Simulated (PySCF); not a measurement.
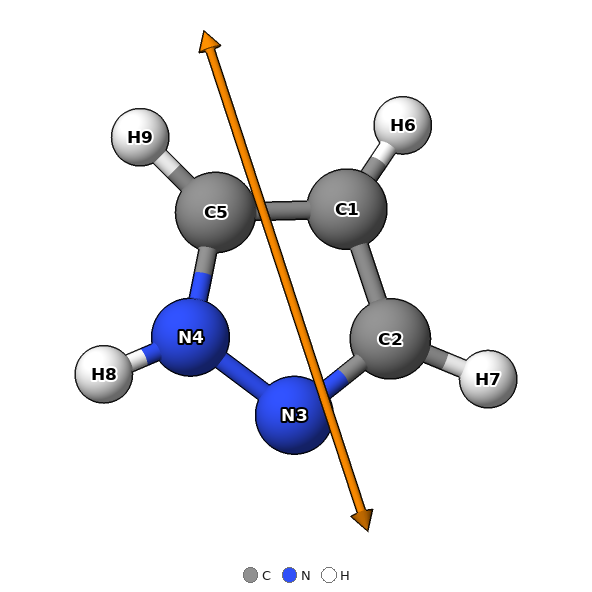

The double arrow shows the direction of the transition dipole to excited singlet state 5 (its length means nothing). The geometry was computed by an optimisation with PBE0-D3(BJ)/def2-SVP. No frequency run is at hand to confirm it as a minimum. Method: TDDFT B3LYP/def2-SVPD, vertical, gas phase, core orbitals frozen in the response (PySCF 2.14.0).

How is the transition polarised?

Answer. In the molecular plane, nearly parallel to the C1–C2 bond.

Where does the transition lie, and how strong is it?

Answer. 7.04 eV (176 nm), oscillator strength 0.083, mainly HOMO → LUMO (weight 0.62); transition dipole 1.76 D.

The TDDFT B3LYP/def2-SVPD run behind this (9 atoms in its input) took 20 s (wall time) on one thread of Arm Neoverse N1, with a peak memory of 0.58 GiB. The host was shared with other jobs, which can slow a run.
